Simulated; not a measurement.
# The potential across three layers of 2H-VSSe

Three layers of 2H-VSSe between vacuum on both sides (PBE+U-D3(BJ), 18 × 18 k-points in the plane). The curve is the electrostatic potential energy of an electron, averaged over planes parallel to the surface; zero is the Fermi level.

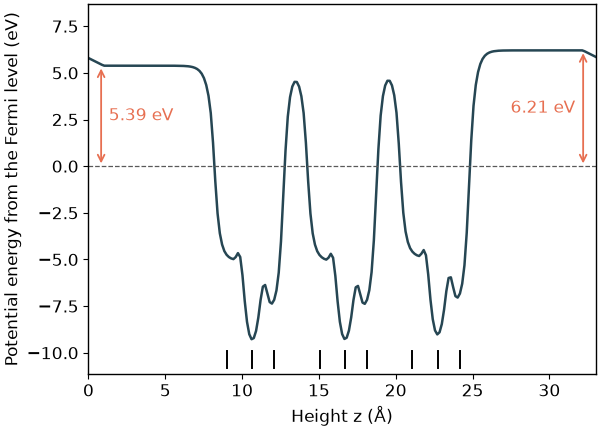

Away from the layers the potential is flat, and its height above the Fermi level is the work function: 6.21 eV on the upper face and 5.39 eV on the lower one. The difference of 0.82 eV is the step that the slab's dipole makes between its two sides. The kink at the cell's edge is the counter-step of the dipole correction. The ticks at the foot mark the nine atomic layers, 15.2 Å from the first to the last. Near the atoms the curve depends on how their cores are smoothed; only its flat parts count here. The sheet is a model: the run doesn't tell whether it can be made.

Values given without a source come from calculations.

Run time: 5.1 min on 4 threads of Intel Xeon Platinum 8488C (Sapphire Rapids), shared host (SCF, bands and DOS, PBE+U-D3(BJ), spin-polarised, VSeS, 9 atoms, k-mesh 18×18×1, cutoff 420 eV).
